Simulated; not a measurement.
# Emission and its phonon sideband

A model of a colour centre with displaced harmonic modes; the modes are chosen for illustration and stand for no material. The left panel shows three vibrations and how strongly an electronic transition excites each, the right one the spectrum that follows at 600 K. The transition without any vibration lies at 3.902 eV (dashed).

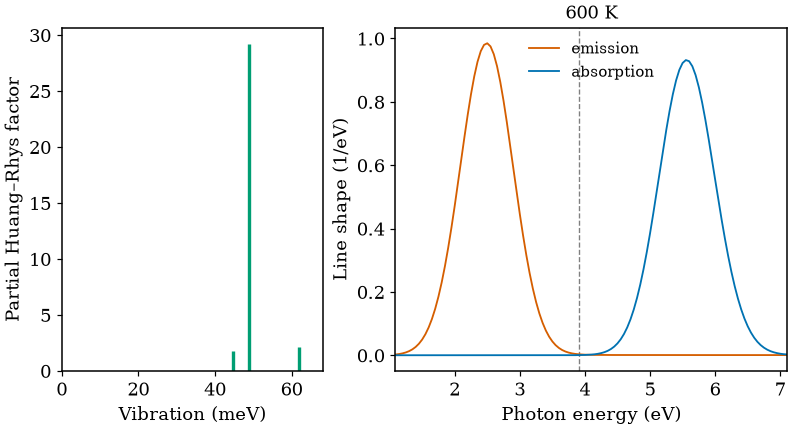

The Huang–Rhys factors add up to 33.07, the mean number of quanta that the transition leaves behind at low temperature. The mode at 48.9 meV carries the largest part of the relaxation energy, which is 1.64 eV in all. At absolute zero the zero-phonon line has a share exp(−33.07) = 4.3 × 10⁻¹⁵ of the line shape, before the factor of the photon energy that emission and absorption add, so the spectrum is all sideband. Emission peaks at 2.500 eV and absorption at 5.550 eV, on either side of the zero-phonon line.

Values given without a source come from calculations.

Measured cost: 1.4 s on 1 thread of Arm Neoverse N1, shared host (sum-sidebands (post-processing)).
